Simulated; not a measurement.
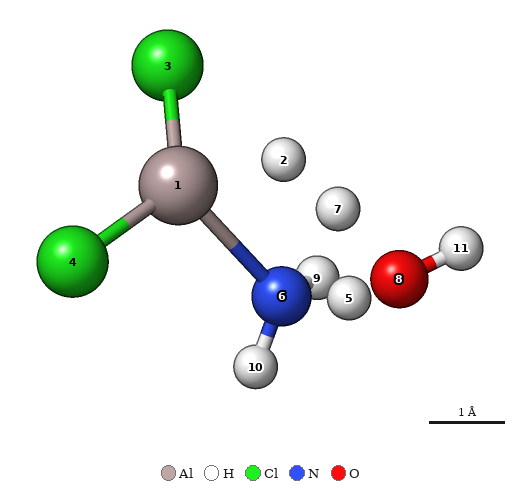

*The input geometry (ball-and-stick view, seen at a tilt; atoms are numbered from 1 in the order of the input). Sticks mark near contacts.*

# Run report: AlNH₆Cl₂O, geometry relaxation

The run: geometry relaxation of AlNH₆Cl₂O. Method and program: RKS r2SCAN-D4/cc-pVDZ.

The input holds or restrains some coordinates. It belongs to a series of runs on one base structure; here: pulled along the bonds that form and break, towards end B. Figures and captions count atoms from 1; the log counts them from 0 in places.

### Input file
```yaml
crystal:
  periodic: [false, false, false]
  atoms:
    - { symbol: Al, position_ang: [-0.9639, 0.3649, -1.196] }
    - { symbol: H, position_ang: [0.9154, -0.2973, -1.4011] }
    - { symbol: Cl, position_ang: [-2.2445, -1.066, -1.8351] }
    - { symbol: Cl, position_ang: [-0.8269, 2.3264, -1.6644] }
    - { symbol: H, position_ang: [0.6046, -0.0593, 1.0127] }
    - { symbol: "N", position_ang: [-0.7174, 0.1609, 1.0189] }
    - { symbol: H, position_ang: [1.4282, -0.3146, -0.5603] }
    - { symbol: O, position_ang: [1.8103, -0.2967, 0.6602] }
    - { symbol: H, position_ang: [-1.1632, -0.6149, 1.4911] }
    - { symbol: H, position_ang: [-0.8691, 0.9954, 1.5691] }
    - { symbol: H, position_ang: [2.0265, -1.1989, 0.9049] }
basis:
  gaussian: { orbitals: cc-pVDZ }
hamiltonian:
  xc: r2scan
  dispersion: d4
relax:
  f_tol: 0.15
  max_steps: 25
  restrain:
    - { distance: [0, 5], at: 1.92, k: 30.0 }
    - { distance: [4, 7], at: 0.97, k: 30.0 }
    - { distance: [6, 1], at: 0.62, k: 30.0 }
    - { distance: [0, 1], at: 2.82, k: 30.0 }
    - { distance: [4, 5], at: 2.32, k: 30.0 }
    - { distance: [6, 7], at: 2.27, k: 30.0 }
```

Command:
```bash
dft run input.yaml --threads 4 --pin off --max-ram 5120MiB --backend cpu --events-out ev --progress --plain --runs-dir out
```

### What the program printed
```
The last accepted step is kept in [file] (removed where the run ends without a failure and the disk answers)
Engine: dft, aarch64-unknown-linux-gnu
Functional definition: r2SCAN
  parameter k0 = 0.174
  parameter k1 = 0.065
  parameter a1 = 4.9479
  exchange = r2scan_x(k0 = k0, k1 = k1, a1 = a1)
  correlation = r2scan_c
1462 factors; their error is unknown
mean field evaluation 1: about -35267.9345 eV, gradient 6.7e1 eV
mean field evaluation 2: about -35239.6146 eV, gradient 1.3e2 eV
mean field evaluation 4: about -35276.3655 eV, gradient 1.2e1 eV
mean field evaluation 8: about -35276.6466 eV, gradient 1.4e-1 eV
mean field evaluation 16: about -35276.5623 eV, gradient 1.7e-4 eV
mean field -35276.56231771 eV, -1296.3897538631 hartree, gradient 2.7e-5 eV, S^2 0.000000; 0 other end points of the search recorded, 0 dependent functions left out
the calculation of the forces begins
reference -35276.56232941 eV, -1296.3897542931 hartree; 34, 34 occupied and 78, 78 virtual orbitals, 1462 factors
relax step   1: F+E_penalty+E_count = -35276.63162674 eV  Δ(F+E_penalty+E_count) = +0.000e0 eV  max|allowed force component| = 3.384e0 eV/Å  E_restraint = 44.08048836 eV  max|allowed force component, restraints' pulls added| = 3.696e1 eV/Å  Δτ_max = 0.0000 Å  (29 SCF iters, accepted)
  distance Al 0 - N 5 = 2.2379 Å
  distance H 4 - O 7 = 1.2784 Å
  distance H 6 - H 1 = 0.9850 Å
  distance Al 0 - H 1 = 2.0031 Å
  distance H 4 - N 5 = 1.3402 Å
  distance H 6 - O 7 = 1.2790 Å
these checks for a lower state are left out or cut short: starts, cluster_reference, orbital_swaps, neighbouring_geometries, increment
1462 factors; their error is unknown
mean field -35276.43254850 eV, -1296.3849849328 hartree, gradient 1.7e-5 eV, S^2 0.000000; 0 other end points of the search recorded, 0 dependent functions left out
the calculation of the forces begins
reference -35276.43256023 eV, -1296.3849853637 hartree; 34, 34 occupied and 78, 78 virtual orbitals, 1462 factors
relax step   2: F+E_penalty+E_count = -35276.49683872 eV  Δ(F+E_penalty+E_count) = +1.348e-1 eV  max|allowed force component| = 4.088e0 eV/Å  E_restraint = 16.50759454 eV  max|allowed force component, restraints' pulls added| = 2.457e1 eV/Å  Δτ_max = 0.1948 Å  (36 SCF iters, accepted)
  distance Al 0 - N 5 = 2.0544 Å
  distance H 4 - O 7 = 1.1066 Å
  distance H 6 - H 1 = 0.7390 Å
  distance Al 0 - H 1 = 2.3622 Å
  distance H 4 - N 5 = 1.6827 Å
  distance H 6 - O 7 = 1.6112 Å
these checks for a lower state are left out or cut short: starts, cluster_reference, orbital_swaps, neighbouring_geometries, increment
1462 factors; their error is unknown
mean field evaluation 32: about -35276.6120 eV, gradient 6.6e-4 eV
mean field -35276.61197440 eV, -1296.3915787129 hartree, gradient 2.4e-5 eV, S^2 0.000000; 0 other end points of the search recorded, 0 dependent functions left out
the calculation of the forces begins
reference -35276.61198603 eV, -1296.3915791401 hartree; 34, 34 occupied and 78, 78 virtual orbitals, 1462 factors
relax step   3: F+E_penalty+E_count = -35276.67533958 eV  Δ(F+E_penalty+E_count) = -1.785e-1 eV  max|allowed force component| = 6.479e0 eV/Å  E_restraint = 3.56499265 eV  max|allowed force component, restraints' pulls added| = 9.421e0 eV/Å  Δτ_max = 0.1907 Å  (35 SCF iters, accepted)
  distance Al 0 - N 5 = 1.9098 Å
  distance H 4 - O 7 = 0.9426 Å
  distance H 6 - H 1 = 0.6435 Å
  distance Al 0 - H 1 = 2.5913 Å
  distance H 4 - N 5 = 2.0386 Å
  distance H 6 - O 7 = 1.9463 Å
these checks for a lower state are left out or cut short: starts, cluster_reference, orbital_swaps, neighbouring_geometries, increment
1462 factors; their error is unknown
mean field -35276.98258293 eV, -1296.4051983249 hartree, gradient 1.4e-5 eV, S^2 0.000000; 0 other end points of the search recorded, 0 dependent functions left out
the calculation of the forces begins
reference -35276.98259445 eV, -1296.4051987484 hartree; 34, 34 occupied and 78, 78 virtual orbitals, 1462 factors
relax step   4: F+E_penalty+E_count = -35277.04450535 eV  Δ(F+E_penalty+E_count) = -3.692e-1 eV  max|allowed force component| = 4.305e0 eV/Å  E_restraint = 0.16183603 eV  max|allowed force component, restraints' pulls added| = 3.522e0 eV/Å  Δτ_max = 0.1957 Å  (36 SCF iters, accepted)
  distance Al 0 - N 5 = 1.8446 Å
  distance H 4 - O 7 = 0.9325 Å
  distance H 6 - H 1 = 0.6716 Å
  distance Al 0 - H 1 = 2.8346 Å
  distance H 4 - N 5 = 2.2946 Å
  distance H 6 - O 7 = 2.2565 Å
these checks for a lower state are left out or cut short: starts, cluster_reference, orbital_swaps, neighbouring_geometries, increment
1462 factors; their error is unknown
mean field -35277.19337848 eV, -1296.4129449188 hartree, gradient 8.2e-6 eV, S^2 0.000000; 0 other end points of the search recorded, 0 dependent functions left out
the calculation of the forces begins
reference -35277.19339011 eV, -1296.4129453460 hartree; 34, 34 occupied and 78, 78 virtual orbitals, 1462 factors
relax step   5: F+E_penalty+E_count = -35277.25425103 eV  Δ(F+E_penalty+E_count) = -2.097e-1 eV  max|allowed force component| = 2.108e0 eV/Å  E_restraint = 0.16905424 eV  max|allowed force component, restraints' pulls added| = 5.568e-1 eV/Å  Δτ_max = 0.2000 Å  (30 SCF iters, accepted)
  distance Al 0 - N 5 = 1.8638 Å
  distance H 4 - O 7 = 0.9683 Å
  distance H 6 - H 1 = 0.7095 Å
  distance Al 0 - H 1 = 2.8248 Å
  distance H 4 - N 5 = 2.3120 Å
  distance H 6 - O 7 = 2.2706 Å
these checks for a lower state are left out or cut short: starts, cluster_reference, orbital_swaps, neighbouring_geometries, increment
1462 factors; their error is unknown
mean field -35277.23516299 eV, -1296.4144804709 hartree, gradient 5.9e-6 eV, S^2 0.000000; 0 other end points of the search recorded, 0 dependent functions left out
the calculation of the forces begins
reference -35277.23517461 eV, -1296.4144808980 hartree; 34, 34 occupied and 78, 78 virtual orbitals, 1462 factors
relax step   6: F+E_penalty+E_count = -35277.29647869 eV  Δ(F+E_penalty+E_count) = -4.223e-2 eV  max|allowed force component| = 2.365e0 eV/Å  E_restraint = 0.16054413 eV  max|allowed force component, restraints' pulls added| = 8.692e-1 eV/Å  Δτ_max = 0.2000 Å  (30 SCF iters, accepted)
  distance Al 0 - N 5 = 1.8643 Å
  distance H 4 - O 7 = 0.9747 Å
  distance H 6 - H 1 = 0.7066 Å
  distance Al 0 - H 1 = 2.8170 Å
  distance H 4 - N 5 = 2.3120 Å
  distance H 6 - O 7 = 2.2717 Å
these checks for a lower state are left out or cut short: starts, cluster_reference, orbital_swaps, neighbouring_geometries, increment
1462 factors; their error is unknown
mean field -35277.23824936 eV, -1296.4145938930 hartree, gradient 2.2e-5 eV, S^2 0.000000; 0 other end points of the search recorded, 0 dependent functions left out
the calculation of the forces begins
reference -35277.23826115 eV, -1296.4145943262 hartree; 34, 34 occupied and 78, 78 virtual orbitals, 1462 factors
relax step   7: F+E_penalty+E_count = -35277.29950189 eV  Δ(F+E_penalty+E_count) = -3.023e-3 eV  max|allowed force component| = 2.542e0 eV/Å  E_restraint = 0.14644936 eV  max|allowed force component, restraints' pulls added| = 2.543e-1 eV/Å  Δτ_max = 0.2000 Å  (29 SCF iters, accepted)
  distance Al 0 - N 5 = 1.8670 Å
  distance H 4 - O 7 = 0.9722 Å
  distance H 6 - H 1 = 0.7029 Å
  distance Al 0 - H 1 = 2.8170 Å
  distance H 4 - N 5 = 2.3122 Å
  distance H 6 - O 7 = 2.2725 Å
these checks for a lower state are left out or cut short: starts, cluster_reference, orbital_swaps, neighbouring_geometries, increment
1462 factors; their error is unknown
mean field evaluation 64: about -35277.1606 eV, gradient 7.1e0 eV
mean field -35277.25379573 eV, -1296.4151652118 hartree, gradient 1.3e-5 eV, S^2 0.000000; 0 other end points of the search recorded, 0 dependent functions left out
the calculation of the forces begins
reference -35277.25380749 eV, -1296.4151656438 hartree; 34, 34 occupied and 78, 78 virtual orbitals, 1462 factors
relax step   8: F+E_penalty+E_count = -35277.31524482 eV  Δ(F+E_penalty+E_count) = -1.574e-2 eV  max|allowed force component| = 2.422e0 eV/Å  E_restraint = 0.14917526 eV  max|allowed force component, restraints' pulls added| = 9.234e-2 eV/Å  Δτ_max = 0.1148 Å  (30 SCF iters, accepted)
```

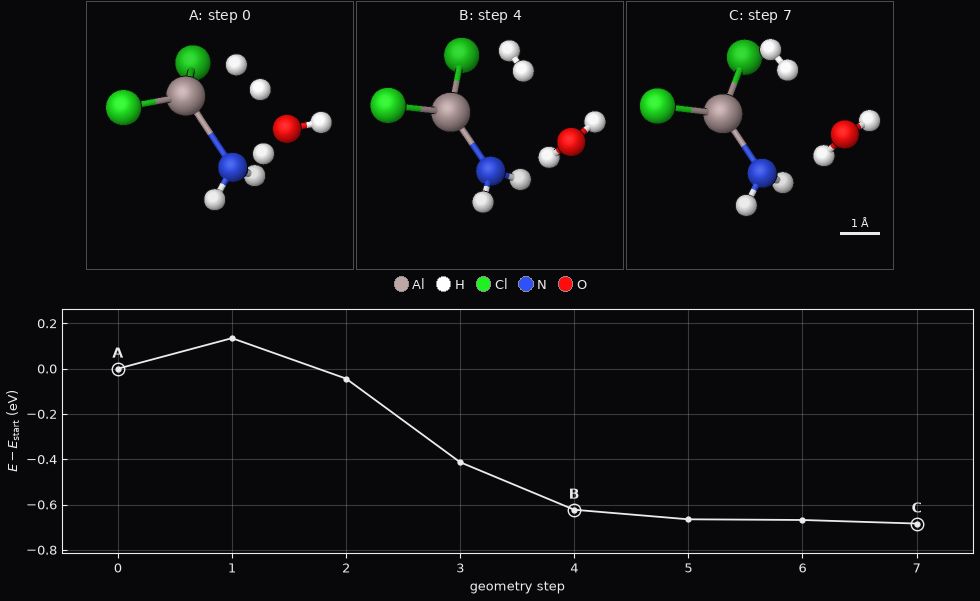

*Frames of the restrained relaxation (ball-and-stick view, seen at a tilt) above the curves, on which the letters mark them (the first geometry is step 0 here and step 1 in the log).*

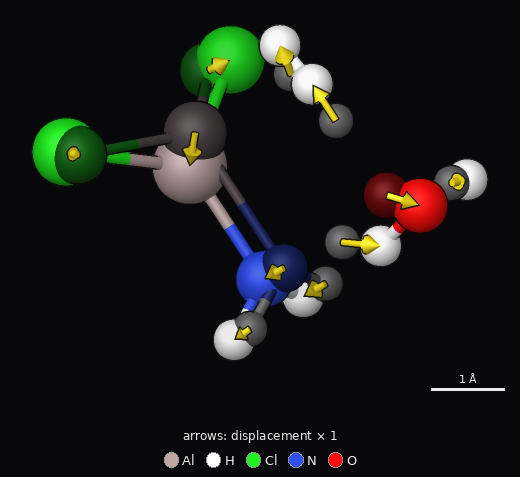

*Start (faint) and end (solid) with the displacements as yellow arrows, at true length (ball-and-stick view, seen at a tilt). The two geometries are laid on each other by the best rigid fit.*

The energy falls by 0.684 eV in 7 geometry steps. Largest force component: 3.4 eV/Å at the start, 2.4 eV/Å at the end. H5 moves most after the best rigid fit: 0.67 Å. Largest moves by element: H 0.67 Å, Al 0.53 Å, O 0.49 Å, Cl 0.38 Å, N 0.36 Å. Distances before and after: Al1–N6 2.238 → 1.870 Å, H5–O8 1.278 → 0.972 Å, H2–H7 0.985 → 0.706 Å, Al1–Cl3 2.024 → 2.109 Å. New bonds form: H2–H7 (0.98 → 0.71 Å), H5–O8 (1.28 → 0.97 Å). Among the angles that change: Cl4–Al1–N6 108.1° → 119.8°, Cl3–Al1–N6 108.5° → 118.2°, Cl3–Al1–Cl4 131.0° → 122.0°. (Atoms are counted from 1 in the order of the input.)

```
  distance Al 0 - N 5 = 1.8697 Å
  distance H 4 - O 7 = 0.9719 Å
  distance H 6 - H 1 = 0.7058 Å
  distance Al 0 - H 1 = 2.8160 Å
  distance H 4 - N 5 = 2.3137 Å
  distance H 6 - O 7 = 2.2701 Å
1462 factors; their error is unknown
mean field -35277.25379573 eV, -1296.4151652118 hartree, gradient 1.5e-5 eV, S^2 0.000000; 1 other end points of the search recorded, 0 dependent functions left out
the calculation of the forces begins
reference -35277.25380749 eV, -1296.4151656438 hartree; 34, 34 occupied and 78, 78 virtual orbitals, 1462 factors
Total energy: -35277.31525658 eV, -1296.4174238561 hartree
Atom 0 at    -1.301130     0.460634    -0.805445 Å, force     0.417950    -0.086565     1.434555 eV/Å
Atom 1 at     1.247345    -0.149122    -1.836759 Å, force    -0.818807     0.290848    -2.410427 eV/Å
Atom 2 at    -1.910780    -1.277642    -1.832419 Å, force    -0.018793    -0.007034    -0.006977 eV/Å
Atom 3 at    -1.065741     2.311371    -1.786508 Å, force    -0.016380    -0.011386    -0.008100 eV/Å
Atom 4 at     1.200621    -0.217510     1.277166 Å, force    -0.237858     0.086576    -0.040891 eV/Å
Atom 5 at    -1.030681     0.346982     1.041077 Å, force    -0.066760    -0.014191    -1.467912 eV/Å
Atom 6 at     1.444816    -0.221057    -1.163025 Å, force     0.712662    -0.247729     2.421616 eV/Å
Atom 7 at     2.070517    -0.546444     0.994755 Å, force     0.047534    -0.052956     0.021118 eV/Å
Atom 8 at    -1.519137    -0.401368     1.532352 Å, force     0.004104     0.023061     0.056811 eV/Å
Atom 9 at    -1.065022     1.198727     1.599383 Å, force    -0.026456     0.015394     0.008803 eV/Å
Atom 10 at     1.929192    -1.504671     0.979423 Å, force     0.002804     0.003982    -0.008595 eV/Å
Dipole moment:    -0.376961    -0.178893     0.512639 e Å
```

### Trajectory as extended XYZ (Å, eV, eV/Å), 8 frames, from step=1 to step=8
```
11
Properties=species:S:1:pos:R:3:forces:R:3 step=1 energy=-35276.63163
Al   -0.9639    0.3649   -1.1960    2.7755  -1.2511   3.3842
H     0.9154   -0.2973   -1.4011   -1.3049   0.3364  -0.4887
Cl   -2.2445   -1.0660   -1.8351   -1.2349  -1.2318  -0.7283
Cl   -0.8269    2.3264   -1.6644   -0.0678   1.8668  -0.5424
H     0.6046   -0.0593    1.0127   -0.7582  -0.0881  -0.1806
N    -0.7174    0.1609    1.0189    1.6902   0.0099  -2.4336
H     1.4282   -0.3146   -0.5603    0.1484  -0.0598   1.4178
O     1.8103   -0.2967    0.6602   -0.6409   0.8886  -0.7799
H    -1.1632   -0.6149    1.4911   -0.3848  -0.3032   0.1045
H    -0.8691    0.9954    1.5691   -0.2664   0.4394   0.2137
H     2.0265   -1.1989    0.9049    0.0439  -0.6069   0.0334
11
Properties=species:S:1:pos:R:3:forces:R:3 step=2 energy=-35276.49684
Al   -1.1085    0.4119   -1.0837    1.2161  -0.5384   4.0885
H     1.0989   -0.3610   -1.4151   -1.5541  -0.0248  -2.7689
Cl   -2.2654   -1.0835   -1.8445   -0.6257  -0.9643  -0.7978
Cl   -0.8307    2.3523   -1.6702    0.1497   0.9904  -0.5327
H     0.7834   -0.0920    1.0083    1.7761  -0.6794  -0.3644
N    -0.8736    0.1940    0.9456    0.5923   0.1548  -2.0065
H     1.3702   -0.3120   -0.7295    0.7430   0.2132   2.1108
O     1.8552   -0.2793    0.8067   -1.6242   1.1881   0.6762
H    -1.1780   -0.6165    1.4921   -0.2621   0.0948  -0.3740
H    -0.8822    1.0025    1.5723   -0.1506   0.0595  -0.2575
H     2.0307   -1.2165    0.9180   -0.2606  -0.4939   0.2265
11
Properties=species:S:1:pos:R:3:forces:R:3 step=3 energy=-35276.67534
Al   -1.2238    0.4493   -0.9904    0.4261  -0.2122   3.3192
H     1.1743   -0.3944   -1.4921   -1.9727  -0.7174  -6.4793
Cl   -2.2676   -1.0961   -1.8586   -0.3024  -0.6722  -0.6999
Cl   -0.8255    2.3589   -1.6789    0.1270   0.4993  -0.4139
H     0.9680   -0.1299    1.0373   -2.0299   0.1427   0.1474
N    -1.0340    0.2281    0.8970    0.1988   0.1271  -0.5763
H     1.3474   -0.3226   -0.8765    1.6981   0.7765   5.9580
O     1.9006   -0.2576    0.9884    2.3157  -0.6075   0.1604
H    -1.1815   -0.6148    1.4838   -0.1602   0.4842  -0.8264
H    -0.8828    1.0033    1.5671   -0.0801  -0.2871  -0.7100
H     2.0247   -1.2243    0.9229   -0.2205   0.4665   0.1208
11
Properties=species:S:1:pos:R:3:forces:R:3 step=4 energy=-35277.04450
Al   -1.3273    0.4803   -0.8916    0.1179  -0.2758   1.5666
H     1.2356   -0.4472   -1.6703   -0.7325  -0.7777  -4.3052
Cl   -2.2396   -1.1124   -1.9345    0.1004   0.0669  -0.1047
Cl   -0.8256    2.3522   -1.7154   -0.0565  -0.0575  -0.0602
H     1.0707   -0.1227    1.1764   -2.3338   0.3718   0.0586
N    -1.1780    0.2644    0.9342    0.5245   0.3329  -0.1725
H     1.3230   -0.3240   -1.0160    0.6398   0.8139   4.1750
O     1.9911   -0.2679    1.1386    2.2930  -1.3938  -0.2978
H    -1.2332   -0.6014    1.4863   -0.2304   0.2653  -0.5100
H    -0.8624    1.0079    1.5846   -0.2777  -0.3561  -0.6563
H     2.0458   -1.2291    0.9078   -0.0447   1.0101   0.3065
11
Properties=species:S:1:pos:R:3:forces:R:3 step=5 energy=-35277.25425
Al   -1.3624    0.4686   -0.8587    0.2638  -0.0599   1.6738
H     1.1876   -0.4038   -1.7046   -1.0871  -0.2517  -2.1080
Cl   -2.1670   -1.0903   -2.0227    0.0340  -0.1130   0.0518
Cl   -1.0131    2.3304   -1.7807    0.0341   0.0202   0.0525
H     1.1294   -0.1187    1.2582   -0.3566  -0.0131  -0.0819
N    -1.1286    0.2942    0.9821    0.0878  -0.1083  -1.0808
H     1.5125   -0.3194   -1.0795    0.9632   0.2953   2.0451
O     2.0563   -0.3647    1.1245    0.2934  -0.4753  -0.0868
H    -1.3342   -0.5444    1.5395   -0.0310   0.3803  -0.3498
H    -0.8830    1.0713    1.6027   -0.1589  -0.1501  -0.2616
H     2.0025   -1.3235    0.9393   -0.0428   0.4757   0.1457
11
Properties=species:S:1:pos:R:3:forces:R:3 step=6 energy=-35277.29648
Al   -1.3309    0.4795   -0.8394    0.2685  -0.3301   1.5467
H     1.2005   -0.3468   -1.7585   -0.8223  -0.1531  -2.3651
Cl   -2.0271   -1.1971   -1.9278    0.0437   0.1222   0.0366
Cl   -0.9480    2.3491   -1.7265   -0.0289  -0.0037  -0.0353
H     1.1695   -0.1485    1.1556   -0.1209  -0.0090   0.0429
N    -1.0931    0.3009    1.0010   -0.0529   0.2618  -0.7655
H     1.4021   -0.2902   -1.0836    0.7323   0.1950   2.3286
O     2.1021   -0.4200    1.0736   -0.0608   0.1330  -0.0062
H    -1.4712   -0.4828    1.5501    0.1063   0.3144  -0.3677
H    -1.0306    1.1305    1.6135   -0.0405  -0.4301  -0.4288
H     2.0266   -1.3746    0.9422   -0.0245  -0.1003   0.0138
11
Properties=species:S:1:pos:R:3:forces:R:3 step=7 energy=-35277.29950
Al   -1.3004    0.4358   -0.8131    0.2201  -0.0498   1.5006
H     1.2674   -0.1640   -1.8042   -0.9505   0.1553  -2.5416
Cl   -1.9183   -1.2828   -1.8649    0.0111  -0.0164  -0.0077
Cl   -1.1241    2.3152   -1.7524    0.0514  -0.0304  -0.0364
H     1.1663   -0.2469    1.1910   -0.2419   0.0412   0.0506
N    -1.0672    0.3308    1.0362    0.1169  -0.0265  -1.6356
H     1.4901   -0.1891   -1.1380    0.8302  -0.1236   2.5383
O     2.0768   -0.5464    1.0282    0.0385  -0.0384  -0.0187
H    -1.6012   -0.3390    1.5830   -0.0084  -0.0938   0.0540
H    -0.9581    1.1942    1.5595   -0.0609   0.1477   0.1013
H     1.9685   -1.5081    0.9748   -0.0065   0.0347  -0.0048
11
Properties=species:S:1:pos:R:3:forces:R:3 step=8 energy=-35277.31524
Al   -1.3011    0.4606   -0.8054    0.4179  -0.0866   1.4346
H     1.2473   -0.1491   -1.8368   -0.8188   0.2908  -2.4104
Cl   -1.9108   -1.2776   -1.8324   -0.0188  -0.0070  -0.0070
Cl   -1.0657    2.3114   -1.7865   -0.0164  -0.0114  -0.0081
H     1.2006   -0.2175    1.2772   -0.2379   0.0866  -0.0409
N    -1.0307    0.3470    1.0411   -0.0668  -0.0142  -1.4679
H     1.4448   -0.2211   -1.1630    0.7127  -0.2477   2.4216
O     2.0705   -0.5464    0.9948    0.0475  -0.0530   0.0211
H    -1.5191   -0.4014    1.5324    0.0041   0.0231   0.0568
H    -1.0650    1.1987    1.5994   -0.0265   0.0154   0.0088
H     1.9292   -1.5047    0.9794    0.0028   0.0040  -0.0086
```

### Key numbers

| quantity | value |
| --- | --- |
| outcome | converged under the restraints of the input |
| total energy | −35277.3153 eV |
| mean-field energy | −35277.2538 eV |
| largest force (length of the vector) at the end, held atoms and coordinates included | 2.562 eV/Å |
| hardware | 4 threads of Arm Neoverse N1, 98 GiB of memory available, shared host |
| wall time | 42 s (CPU time 2.6 min) |
| peak memory | 0.22 GiB |
